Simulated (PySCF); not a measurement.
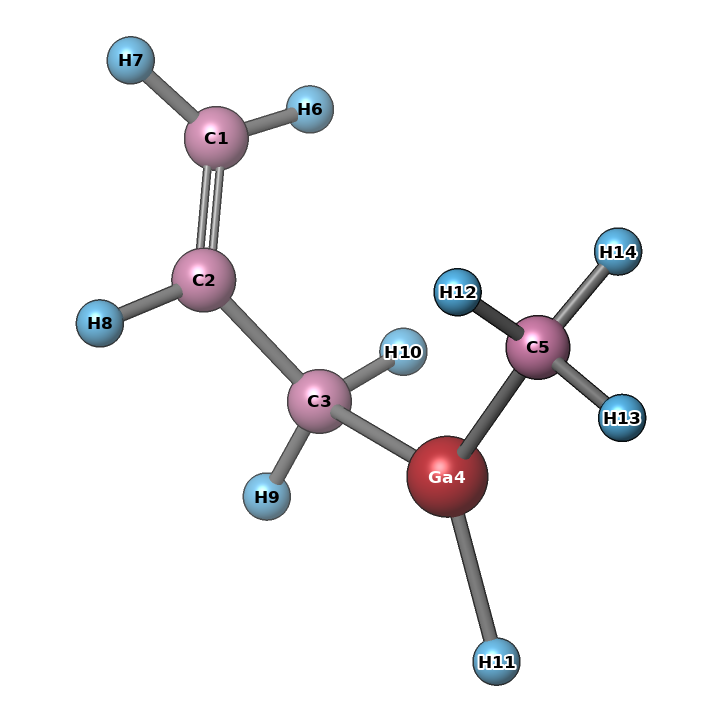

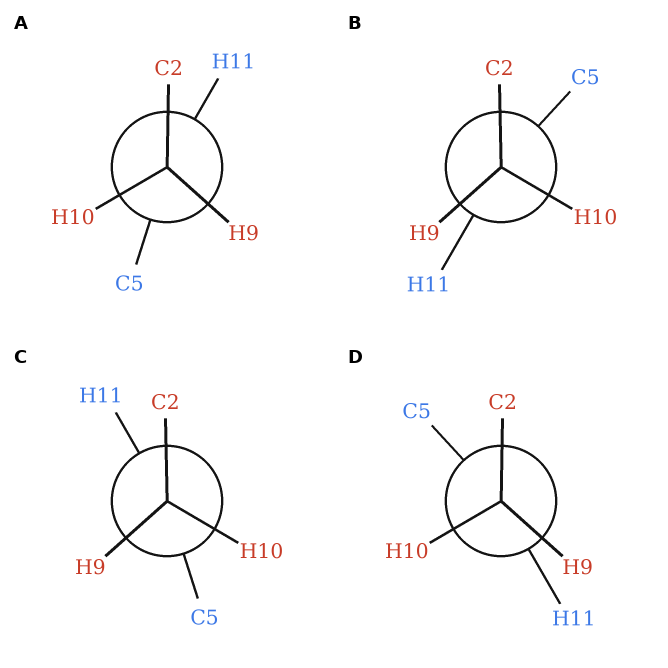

Atoms fade into the background with distance from the viewer. Bonds that would overlap in a projection are set slightly apart. Geometry: a frame of a GFN2-xTB molecular-dynamics simulation, not a minimum.

Q: Which Newman projection shows the view along C3–Ga4, with C3 in front?

A: D. The torsion angle C2–C3–Ga4–C5 is −43°, synclinal (gauche).

Time and hardware: the PBE0/pcSseg-1 NMR shielding run behind this (14 atoms in its input) took 39 s (wall time) on one thread (processor not recorded).
